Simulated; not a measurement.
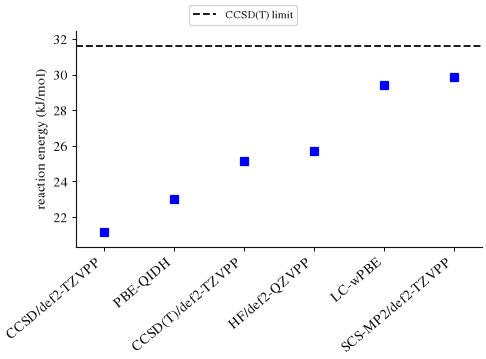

Electronic reaction energy of SnHCl₂F ([F][SnH]([Cl])[Cl]) + H₂ ([H][H]) → SnH₂Cl₂ ([Cl][SnH2][Cl]) + HF (F) (SMILES in brackets) at several levels (functionals in def2-TZVPP unless a basis is named), isolated molecules at PBE0-D4 triple-zeta geometries, minima by their frequencies, no zero-point or thermal terms. The line is frozen-core CCSD(T) at the basis limit (MP2 extrapolated from triple and quadruple zeta, plus CCSD(T) less MP2 in a smaller set). PBE-QIDH holds a correlation term that converges slowly with the basis, so part of the distance to the limit is basis error. No dispersion term is added to PBE-QIDH. The distance of CCSD/def2-TZVPP, CCSD(T)/def2-TZVPP and SCS-MP2/def2-TZVPP to the limit includes basis error. Core potentials past Kr. The limit lies 6.5 kJ/mol from CCSD(T)/def2-TZVPP, so the line itself is uncertain by a part of that.

### What do zero-point energy and temperature add?

Zero-point change 11.3 kJ/mol; at 298.15 K and 1 bar the CCSD(T) limit plus thermal terms gives an enthalpy of reaction of 40.2 and a free energy of 36.1 kJ/mol (harmonic PBE0-D4 modes, ideal gas).

### Give the values.

| level | kJ/mol | less CCSD(T) limit |
| --- | --- | --- |
| CCSD/def2-TZVPP | 21.2 | −10.4 |
| PBE-QIDH | 23.0 | −8.6 |
| CCSD(T)/def2-TZVPP | 25.1 | −6.5 |
| HF/def2-QZVPP | 25.7 | −5.9 |
| LC-wPBE | 29.4 | −2.2 |
| SCS-MP2/def2-TZVPP | 29.8 | −1.8 |
| CCSD(T) limit | 31.6 | 0.0 |

Caveats: outer-core shells are correlated without core-valence functions, which makes the correlated values less sure; spin-orbit coupling is left out, and with Sn it can shift these values.
